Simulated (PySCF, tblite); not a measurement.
# C4H11O3S2−, an ion with solvent molecules: infrared bands, interaction energy, NMR shifts and core binding energies

Wanted: the infrared bands, interaction energy, NMR shifts and core binding energies for `[CH2-]S(=O)(=O)CSC` with `CO`.

Programs: tblite 0.8.0 and PySCF 2.14.0. All values are calculated, for the isolated system unless a continuum is named. Atoms count from 0, parts from 1.

## 1. The system as given

20 atoms, charge -1, multiplicity 1; geometry: rigid parts in contact. Parts: 1 = atoms 0–13, `[CH2-]S(=O)(=O)CSC`, charge -1; 2 = atoms 14–19, `CO`, charge 0.

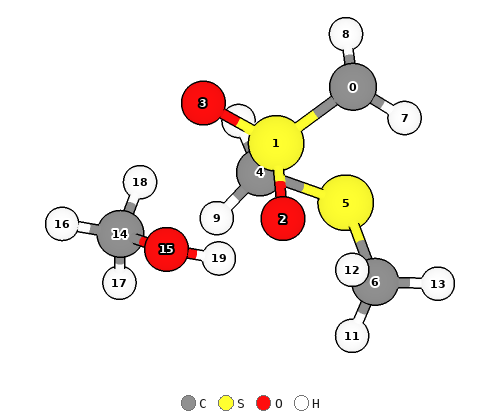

The starting geometry (carbon grey, sulfur yellow, oxygen red, hydrogen white), atoms numbered.

## 2. Docking the parts with GFN2-xTB

Job settings and geometry (Å):

```
{"job": {"kind": "dock", "xc": "GFN2-xTB", "basis": "xTB"}, "charge": -1, "multiplicity": 1, "parts": [{"atoms": "0-13", "charge": -1, "multiplicity": 1}, {"atoms": "14-19", "charge": 0, "multiplicity": 1}]}
C     -1.922014     1.130491     0.001063
S     -1.247528    -0.319664     0.541000
O     -0.464019    -0.110035     1.764573
O     -2.252940    -1.374887     0.638548
C      0.019247    -1.195814    -0.612666
S      1.231412    -0.099260    -1.339720
C      1.956975     0.604586     0.172765
H     -1.107666     1.835178    -0.145399
H     -2.422557     0.912602    -0.938502
H      0.507209    -1.973310    -0.029476
H     -0.564971    -1.625177    -1.419864
H      2.835919     0.027153     0.451727
H      1.196450     0.555017     0.951294
H      2.234484     1.633119    -0.035343
C     -1.526987    -2.412207     3.525793
O     -1.673501    -1.330100     4.411935
H     -2.093762    -3.238620     3.950526
H     -0.478954    -2.714910     3.425096
H     -1.927922    -2.180361     2.533077
H     -1.185415    -0.574474     4.068776
```

With the program's defaults for keys left out, this is: GFN2-xTB search for minima from random contacts, gas phase.

Run with:

```console
$ OMP_NUM_THREADS=1 python cluster_run.py task.json out
```

The driver reads the jobs from task.json and runs them one after another.

Standard output:

```text
step      E/eV     max force
  0    -898.06238    0.478
  1    -898.06899    0.402
  2    -898.07647    0.353
  3    -898.08676    0.475
  4    -898.09433    0.465
  5    -898.10138    0.250
  6    -898.10578    0.226
  7    -898.11040    0.278
  8    -898.11537    0.257
  9    -898.11968    0.252
 10    -898.12333    0.262
 11    -898.12688    0.224
 12    -898.13093    0.250
 13    -898.13586    0.305
 14    -898.14142    0.209
 15    -898.14598    0.375
 16    -898.15038    0.325
 17    -898.15384    0.285
 18    -898.16128    0.286
 19    -898.16836    0.281
 20    -898.18155    0.432
 21    -898.19481    0.505
 22    -898.21005    0.540
 23    -898.22493    0.437
 24    -898.23242    0.297
 25    -898.23881    0.173
 26    -898.24166    0.158
 27    -898.24323    0.105
 28    -898.24470    0.094
 29    -898.24560    0.082
 30    -898.24644    0.114
 31    -898.24724    0.103
 32    -898.24810    0.079
 33    -898.24888    0.075
 34    -898.24958    0.092
 35    -898.25022    0.091
 36    -898.25076    0.058
 37    -898.25113    0.045
 38    -898.25144    0.047
 39    -898.25177    0.073
 40    -898.25219    0.080
 41    -898.25260    0.054
 42    -898.25292    0.040
 43    -898.25317    0.048
 44    -898.25346    0.067
 45    -898.25383    0.074
 46    -898.25424    0.059
 47    -898.25460    0.042
 48    -898.25489    0.052
 49    -898.25516    0.057
 50    -898.25546    0.050
 51    -898.25579    0.045
 52    -898.25616    0.045
 53    -898.25654    0.054
 54    -898.25687    0.047
 55    -898.25713    0.032
 56    -898.25736    0.033
 57    -898.25760    0.043
 58    -898.25790    0.057
 59    -898.25824    0.057
 60    -898.25855    0.047
 61    -898.25881    0.042
 62    -898.25910    0.050
 63    -898.25944    0.060
 64    -898.25973    0.032
 65    -898.25992    0.043
 66    -898.26006    0.026
 67    -898.26019    0.024
 68    -898.26028    0.031
 69    -898.26053    0.040
 70    -898.26078    0.040
 71    -898.26108    0.038
 72    -898.26138    0.039
 73    -898.26167    0.037
 74    -898.26195    0.036
 75    -898.26230    0.045
 76    -898.26271    0.065
 77    -898.26290    0.112
 78    -898.26351    0.071
 79    -898.26388    0.051
 80    -898.26414    0.036
 81    -898.26430    0.029
 82    -898.26451    0.026
 83    -898.26466    0.025
 84    -898.26480    0.023
 85    -898.26491    0.023
 86    -898.26502    0.023
 87    -898.26515    0.024
 88    -898.26526    0.034
 89    -898.26536    0.031
 90    -898.26544    0.021
 91    -898.26554    0.021
 92    -898.26562    0.023
 93    -898.26573    0.028
 94    -898.26583    0.026
 95    -898.26594    0.023
 96    -898.26606    0.027
 97    -898.26620    0.041
 98    -898.26634    0.040
 99    -898.26644    0.025
100    -898.26649    0.039
101    -898.26653    0.015
102    -898.26657    0.011

distinct minima (kcal/mol above the lowest): 0.00 0.18 0.84
binding energy -13.656 kcal/mol
```

The steps of the relaxation:

```
step  energy from step 0 (eV)  largest force (eV/Å)
   0                   0.0000                0.4783
   4                  -0.0320                0.4650
   8                  -0.0530                0.2562
  12                  -0.0686                0.2495
  16                  -0.0880                0.3252
  20                  -0.1192                0.4321
  24                  -0.1700                0.2963
  28                  -0.1823                0.0944
  32                  -0.1857                0.0797
  36                  -0.1884                0.0582
  40                  -0.1898                0.0794
  44                  -0.1911                0.0671
  48                  -0.1925                0.0524
  52                  -0.1938                0.0451
  56                  -0.1950                0.0334
  60                  -0.1962                0.0471
  64                  -0.1974                0.0311
  68                  -0.1979                0.0306
  72                  -0.1990                0.0389
  76                  -0.2003                0.0645
  80                  -0.2018                0.0358
  84                  -0.2024                0.0236
  88                  -0.2029                0.0335
  92                  -0.2032                0.0226
  96                  -0.2037                0.0272
 100                  -0.2041                0.0391
 102                  -0.2042                0.0112
```

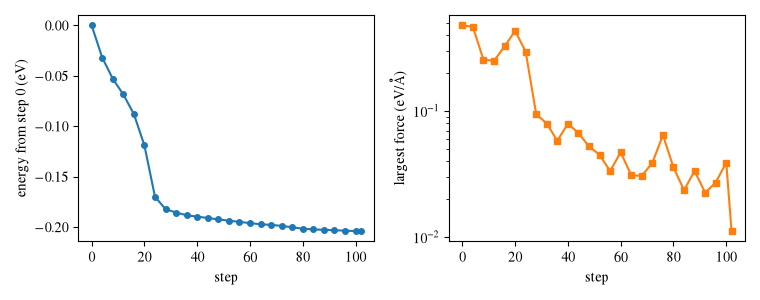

Energy and largest force along the relaxation.

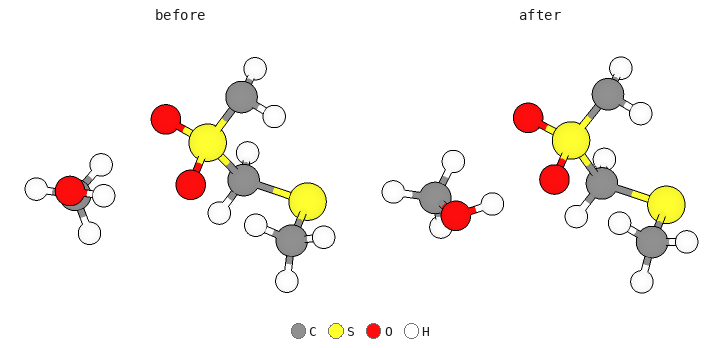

The geometry before (left) and after (right).

Close pairs (by a distance rule), those that changed most:

```
   bond  before (Å)  after (Å)  change (Å)
O15–H19       0.963      0.985      +0.023
  S1–C4       1.924      1.914      -0.010
  S1–O2       1.468      1.476      +0.008
C14–H16       1.088      1.094      +0.006
C14–H17       1.096      1.101      +0.006
  C0–S1       1.688      1.683      -0.005
C14–H18       1.095      1.092      -0.003
C14–O15       1.406      1.404      -0.002
```

Contacts between the parts in the structure taken on (a selection, picked against the atoms' radii; other short pairs can be missing):

```
   atoms  distance (Å)  kind (by distance and angle)  angle (°)
H19···O2          1.72                 hydrogen bond        172
H18···O3          2.25            weak hydrogen bond        147
```

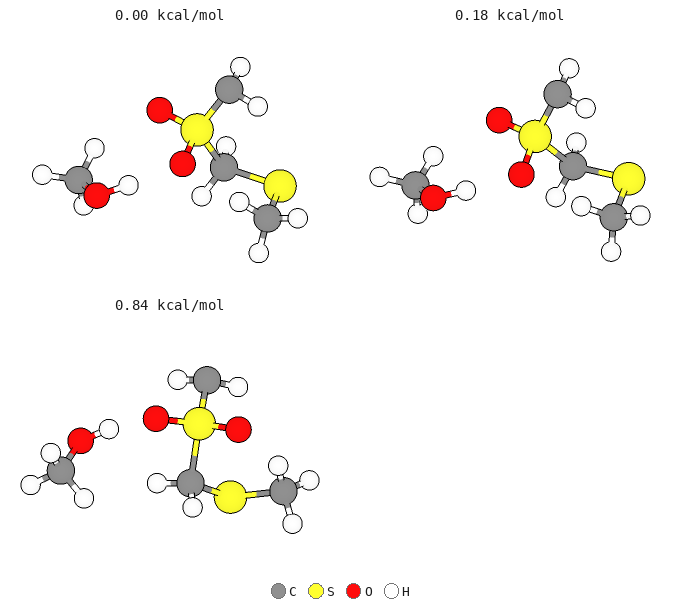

The minima found from 4 starts, with xTB energies counted from the lowest.

## 3. Harmonic vibrations: GFN2-xTB

Job settings and geometry (Å):

```
{"job": {"kind": "ir", "xc": "GFN2-xTB", "basis": "xTB"}, "charge": -1, "multiplicity": 1, "parts": [{"atoms": "0-13", "charge": -1, "multiplicity": 1}, {"atoms": "14-19", "charge": 0, "multiplicity": 1}]}
C     -1.986741     1.174081    -0.133351
S     -1.332582    -0.223458     0.539729
O     -0.616799     0.094931     1.790927
O     -2.335788    -1.274879     0.682028
C      0.004530    -1.174131    -0.446307
S      1.219255    -0.105067    -1.207692
C      1.918865     0.664013     0.283380
H     -1.172493     1.874840    -0.288731
H     -2.444387     0.885823    -1.074323
H      0.482345    -1.871989     0.236235
H     -0.523700    -1.699110    -1.235010
H      2.722746     0.039154     0.666024
H      1.120130     0.753496     1.016381
H      2.302973     1.639923     0.004819
C     -1.525886    -2.528835     3.536550
O     -0.882320    -1.383866     4.033465
H     -2.134774    -2.953332     4.340738
H     -0.790655    -3.286151     3.221810
H     -2.165252    -2.295017     2.682646
H     -0.746009    -0.781097     3.265885
```

Level: GFN2-xTB harmonic vibrations, gas phase.

Standard output:

```text
mode    cm-1     km/mol
  1     -11.1      0.68
  2      33.1      1.04
  3      40.8      4.43
  4      82.4      1.14
  5     107.6     11.51
  6     130.2     11.28
  7     141.2      2.83
  8     151.6      8.55
  9     174.4      4.08
 10     197.0      6.16
 11     229.6      1.93
 12     261.0      0.38
 13     294.7      4.03
 14     327.2      1.44
 15     378.9     25.32
 16     412.4     20.83
 17     481.7    101.18
 18     592.2    164.03
 19     702.0     18.49
 20     730.2      8.34
 21     753.2    121.01
 22     768.3     63.42
 23     770.4    318.70
 24     879.6     63.77
 25     945.6      2.29
 26     967.4      5.38
 27     975.2     10.55
 28    1028.1     65.52
 29    1055.3    312.69
 30    1076.8     32.32
 31    1086.3    158.19
 32    1131.6      3.52
 33    1140.4    443.10
 34    1152.4      7.20
 35    1317.5      7.93
 36    1377.3     84.16
 37    1393.6      1.33
 38    1420.9      2.76
 39    1428.4     25.66
 40    1443.2      9.67
 41    1457.8      1.22
 42    1490.1      7.46
 43    1507.3      2.43
 44    2847.0    109.83
 45    2945.1    152.94
 46    2974.5     11.76
 47    2979.5     83.98
 48    2985.6     26.78
 49    3000.6     67.34
 50    3008.9    121.30
 51    3011.2     46.22
 52    3037.0     27.40
 53    3049.9     10.34
 54    3127.3    916.52
```

The strongest bands and the atoms that carry them:

```
cm⁻¹  km/mol                                atoms
 592   164.0            C4 36 %, S1 32 %, C0 11 %
 770   318.7                    H19 59 %, C4 15 %
1055   312.7           O2 28 %, S1 27 %, H10 20 %
1086   158.2  H9 27 %, H10 26 %, C4 13 %, O2 12 %
1140   443.1                     O3 44 %, S1 41 %
3127   916.5                             H19 93 %
```

Strongest bands of the parts alone (cm⁻¹, km/mol): part 1: 588 (227), 756 (313), 1151 (470); part 2: 373 (152), 1031 (86), 2919 (68).

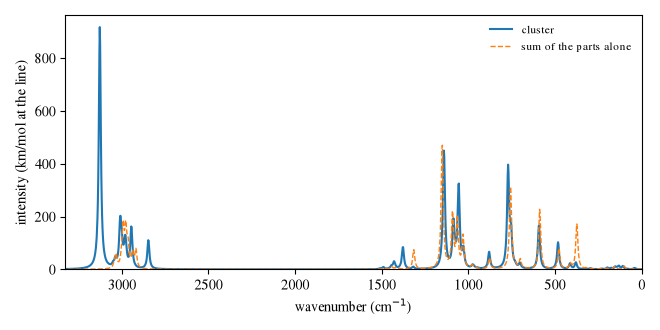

Infrared spectrum, unscaled, lines 14 cm⁻¹ wide, with the parts alone dashed.

On forming the cluster at 298.15 K and 1 atm (harmonic, kcal/mol): zero-point energy +0.96, all enthalpy terms beyond the electronic energy +0.65, −TΔS +11.46. 1 imaginary mode is left out of these sums, so they are rough.

## 4. Interaction energy: PBE0-D3(BJ)/def2-SVP

The job, as its differences from that of step 3:

```diff
@@ -1,2 +1,2 @@
-{"job": {"kind": "ir", "xc": "GFN2-xTB", "basis": "xTB"}, "charge": -1, "multiplicity": 1, "parts": [{"atoms": "0-13", "charge": -1, "multiplicity": 1}, {"atoms": "14-19", "charge": 0, "multiplicity": 1}]}
+{"job": {"kind": "inter", "xc": "PBE0", "basis": "def2-SVP", "disp": "d3bj", "pairs": false}, "charge": -1, "multiplicity": 1, "parts": [{"atoms": "0-13", "charge": -1, "multiplicity": 1}, {"atoms": "14-19", "charge": 0, "multiplicity": 1}]}
 C     -1.986741     1.174081    -0.133351
```

Method: PBE0-D3(BJ)/def2-SVP interaction energy, counterpoise and uncorrected, gas phase.

Standard output:

```text
part 1, own basis, geometry of the cluster
coarse grid: 13024 points
cycle   1  E = -1063.8678982336  dE =  1.348e+00  |g| = 1.146e+00  |ddm| = 4.145e+00
cycle   2  E = -1063.2896454731  dE =  5.783e-01  |g| = 2.058e+00  |ddm| = 3.868e+00
cycle   3  E = -1064.1219600841  dE = -8.323e-01  |g| = 2.212e-01  |ddm| = 2.828e+00
cycle   4  E = -1064.1335269547  dE = -1.157e-02  |g| = 7.324e-02  |ddm| = 3.455e-01
cycle   5  E = -1064.1348494136  dE = -1.322e-03  |g| = 1.883e-02  |ddm| = 9.901e-02
cycle   6  E = -1064.1349407628  dE = -9.135e-05  |g| = 4.247e-03  |ddm| = 3.019e-02
cycle   7  E = -1064.1349440215  dE = -3.259e-06  |g| = 2.147e-03  |ddm| = 7.062e-03
final grid: 117136 points
cycle   8  E = -1064.2556806156  dE = -1.296e-05  |g| = 1.270e-02  |ddm| = 3.470e-02
cycle   9  E = -1064.2556325583  dE =  4.806e-05  |g| = 1.948e-02  |ddm| = 3.268e-02
cycle  10  E = -1064.2557171979  dE = -8.464e-05  |g| = 2.415e-03  |ddm| = 2.093e-02
cycle  11  E = -1064.2557184002  dE = -1.202e-06  |g| = 2.319e-04  |ddm| = 2.578e-03
cycle  12  E = -1064.2557184110  dE = -1.077e-08  |g| = 1.351e-04  |ddm| = 4.255e-04
cycle  13  E = -1064.2557184145  dE = -3.568e-09  |g| = 4.244e-05  |ddm| = 1.789e-04
cycle  14  E = -1064.2557184149  dE = -3.504e-10  |g| = 8.775e-06  |ddm| = 4.626e-05
converged SCF energy = -1064.2557184149

part 2, own basis, geometry of the cluster
coarse grid: 4656 points
cycle   1  E = -115.4129165508  dE =  5.596e-02  |g| = 5.707e-01  |ddm| = 2.144e+00
cycle   2  E = -115.3623858357  dE =  5.053e-02  |g| = 7.776e-01  |ddm| = 1.029e+00
cycle   3  E = -115.4751652025  dE = -1.128e-01  |g| = 4.000e-02  |ddm| = 6.173e-01
cycle   4  E = -115.4754427841  dE = -2.776e-04  |g| = 1.579e-02  |ddm| = 3.661e-02
cycle   5  E = -115.4755013784  dE = -5.859e-05  |g| = 3.698e-03  |ddm| = 1.534e-02
cycle   6  E = -115.4755044467  dE = -3.068e-06  |g| = 2.009e-04  |ddm| = 2.898e-03
final grid: 43904 points
cycle   7  E = -115.4965474109  dE = -9.903e-06  |g| = 6.713e-03  |ddm| = 1.313e-02
cycle   8  E = -115.4965414383  dE =  5.973e-06  |g| = 8.778e-03  |ddm| = 1.019e-02
cycle   9  E = -115.4965567374  dE = -1.530e-05  |g| = 5.823e-04  |ddm| = 5.816e-03
cycle  10  E = -115.4965568110  dE = -7.360e-08  |g| = 6.805e-05  |ddm| = 5.300e-04
cycle  11  E = -115.4965568119  dE = -9.370e-10  |g| = 8.671e-06  |ddm| = 5.256e-05
converged SCF energy = -115.4965568119

part 1, own basis, relaxed alone
coarse grid: 13024 points
cycle   1  E = -1063.8713072796  dE =  1.344e+00  |g| = 1.139e+00  |ddm| = 4.146e+00
cycle   2  E = -1063.3130772579  dE =  5.582e-01  |g| = 2.032e+00  |ddm| = 3.770e+00
cycle   3  E = -1064.1219629211  dE = -8.089e-01  |g| = 2.205e-01  |ddm| = 2.740e+00
cycle   4  E = -1064.1334570514  dE = -1.149e-02  |g| = 7.254e-02  |ddm| = 3.406e-01
cycle   5  E = -1064.1347284459  dE = -1.271e-03  |g| = 2.042e-02  |ddm| = 9.751e-02
cycle   6  E = -1064.1348263209  dE = -9.787e-05  |g| = 6.191e-03  |ddm| = 3.098e-02
cycle   7  E = -1064.1348330427  dE = -6.722e-06  |g| = 2.413e-03  |ddm| = 8.595e-03
final grid: 117136 points
cycle   8  E = -1064.2554977626  dE = -1.078e-05  |g| = 1.345e-02  |ddm| = 3.569e-02
cycle   9  E = -1064.2554428012  dE =  5.496e-05  |g| = 2.074e-02  |ddm| = 3.561e-02
cycle  10  E = -1064.2555388441  dE = -9.604e-05  |g| = 2.494e-03  |ddm| = 2.268e-02
cycle  11  E = -1064.2555401227  dE = -1.279e-06  |g| = 2.480e-04  |ddm| = 2.648e-03
cycle  12  E = -1064.2555401350  dE = -1.236e-08  |g| = 1.417e-04  |ddm| = 4.591e-04
cycle  13  E = -1064.2555401391  dE = -4.026e-09  |g| = 4.380e-05  |ddm| = 1.900e-04
cycle  14  E = -1064.2555401394  dE = -3.779e-10  |g| = 9.364e-06  |ddm| = 4.790e-05
converged SCF energy = -1064.2555401394

part 2, own basis, relaxed alone
coarse grid: 4656 points
cycle   1  E = -115.4147893588  dE =  6.762e-02  |g| = 5.715e-01  |ddm| = 2.151e+00
cycle   2  E = -115.3671949663  dE =  4.759e-02  |g| = 7.681e-01  |ddm| = 1.016e+00
cycle   3  E = -115.4765108176  dE = -1.093e-01  |g| = 4.009e-02  |ddm| = 6.058e-01
cycle   4  E = -115.4767906393  dE = -2.798e-04  |g| = 1.594e-02  |ddm| = 3.703e-02
cycle   5  E = -115.4768506230  dE = -5.998e-05  |g| = 3.534e-03  |ddm| = 1.533e-02
cycle   6  E = -115.4768534046  dE = -2.782e-06  |g| = 1.853e-04  |ddm| = 2.734e-03
final grid: 43904 points
cycle   7  E = -115.4981251064  dE = -9.521e-06  |g| = 6.452e-03  |ddm| = 1.298e-02
cycle   8  E = -115.4981198729  dE =  5.234e-06  |g| = 8.358e-03  |ddm| = 9.836e-03
cycle   9  E = -115.4981338464  dE = -1.397e-05  |g| = 5.546e-04  |ddm| = 5.539e-03
cycle  10  E = -115.4981339126  dE = -6.622e-08  |g| = 7.310e-05  |ddm| = 5.092e-04
cycle  11  E = -115.4981339136  dE = -1.046e-09  |g| = 8.903e-06  |ddm| = 5.635e-05
cycle  12  E = -115.4981339136  dE = -1.603e-11  |g| = 1.102e-06  |ddm| = 9.776e-06
converged SCF energy = -115.4981339136

cluster
final grid: 161040 points
cycle   1  E = -1179.7805968117  dE = -2.118e-02  |g| = 4.688e-02  |ddm| = 8.050e-01
cycle   2  E = -1179.7807136318  dE = -1.168e-04  |g| = 5.043e-02  |ddm| = 1.347e-01
cycle   3  E = -1179.7812107270  dE = -4.971e-04  |g| = 1.508e-02  |ddm| = 6.562e-02
cycle   4  E = -1179.7812508221  dE = -4.010e-05  |g| = 4.797e-03  |ddm| = 1.830e-02
cycle   5  E = -1179.7812553847  dE = -4.563e-06  |g| = 1.561e-03  |ddm| = 6.872e-03
cycle   6  E = -1179.7812558557  dE = -4.709e-07  |g| = 4.309e-04  |ddm| = 1.646e-03
cycle   7  E = -1179.7812558945  dE = -3.889e-08  |g| = 6.996e-05  |ddm| = 4.536e-04
cycle   8  E = -1179.7812558955  dE = -9.877e-10  |g| = 3.029e-05  |ddm| = 1.138e-04
converged SCF energy = -1179.7812558955

part 1 in the basis of the cluster
final grid: 161040 points
cycle   1  E = -1064.2628970163  dE = -7.180e-03  |g| = 2.186e-02  |ddm| = 5.378e-01
cycle   2  E = -1064.2629314656  dE = -3.445e-05  |g| = 2.589e-02  |ddm| = 7.018e-02
cycle   3  E = -1064.2630596718  dE = -1.282e-04  |g| = 6.091e-03  |ddm| = 3.420e-02
cycle   4  E = -1064.2630661260  dE = -6.454e-06  |g| = 2.412e-03  |ddm| = 8.340e-03
cycle   5  E = -1064.2630675919  dE = -1.466e-06  |g| = 4.038e-04  |ddm| = 3.548e-03
cycle   6  E = -1064.2630676275  dE = -3.562e-08  |g| = 1.511e-04  |ddm| = 6.620e-04
cycle   7  E = -1064.2630676323  dE = -4.763e-09  |g| = 3.904e-05  |ddm| = 1.982e-04
cycle   8  E = -1064.2630676326  dE = -3.256e-10  |g| = 1.448e-05  |ddm| = 6.417e-05
converged SCF energy = -1064.2630676326

part 2 in the basis of the cluster
final grid: 161040 points
cycle   1  E = -115.4976155482  dE = -1.055e-03  |g| = 4.269e-03  |ddm| = 2.083e-01
cycle   2  E = -115.4976182667  dE = -2.719e-06  |g| = 4.479e-03  |ddm| = 1.200e-02
cycle   3  E = -115.4976218397  dE = -3.573e-06  |g| = 7.923e-04  |ddm| = 3.596e-03
cycle   4  E = -115.4976219535  dE = -1.138e-07  |g| = 1.666e-04  |ddm| = 6.922e-04
cycle   5  E = -115.4976219602  dE = -6.701e-09  |g| = 3.311e-05  |ddm| = 1.616e-04
cycle   6  E = -115.4976219604  dE = -2.438e-10  |g| = 2.153e-06  |ddm| = 2.564e-05
converged SCF energy = -115.4976219604

Interaction energy (kcal/mol)
  counterpoise      -14.886
  uncorrected       -20.165
  dispersion part    -1.981
  deformation         0.886
  binding           -14.000

Decomposition of the uncorrected value (kcal/mol)
  electrostatic     -18.453
  Pauli              13.975
  orbital           -13.706
  dispersion         -1.981

Charge of each part in the cluster: -0.947 -0.053
```

Wall time 55 s (1 thread of Intel Xeon 6975P-C, shared host).

Contacts at this geometry (a selection, picked against the atoms' radii; other short pairs can be missing):

```
   atoms  distance (Å)  kind (by distance and angle)  angle (°)
H19···O2          1.72                 hydrogen bond        172
H18···O3          2.25            weak hydrogen bond        147
```

The decomposition goes in steps from the parts' own densities: electrostatics between them unchanged, then the rise on making their orbitals orthogonal (called Pauli here; it holds the exchange-correlation between the parts too, so it can be small or negative at long range), then orbital relaxation, then the dispersion term. Charges of the parts share the cluster's density out in proportion to the parts' own densities.

The SCF energies in the log hold no dispersion term; the tabulated energies do.

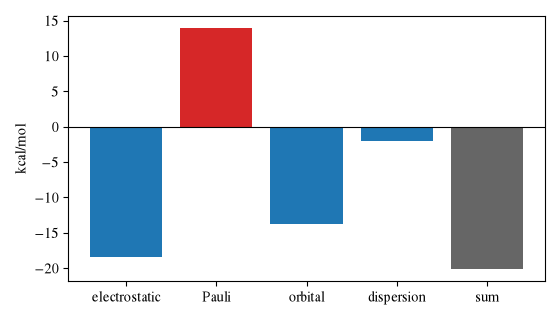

The terms of the uncorrected interaction energy.

The parts:

```
part              SMILES  deformation (kcal/mol)  HOMO alone (eV)  charge in the cluster (e)
   1  [CH2-]S(=O)(=O)CSC                   -0.10            -0.86                     -0.947
   2                  CO                    0.99            -7.54                     -0.053
```

A deformation below zero shows that the part was relaxed at another level.

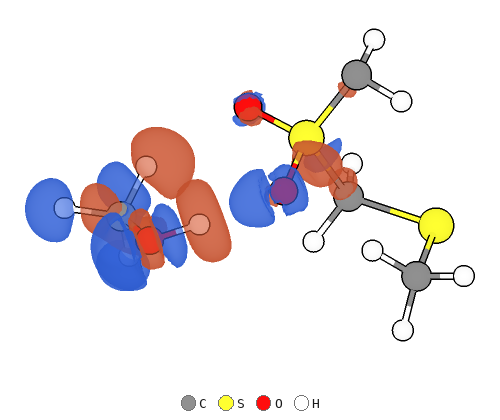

Density of the cluster less that of its parts, at ±0.01 e/Å³ (gain blue, loss red).

(Continued in part 2 of 4.)
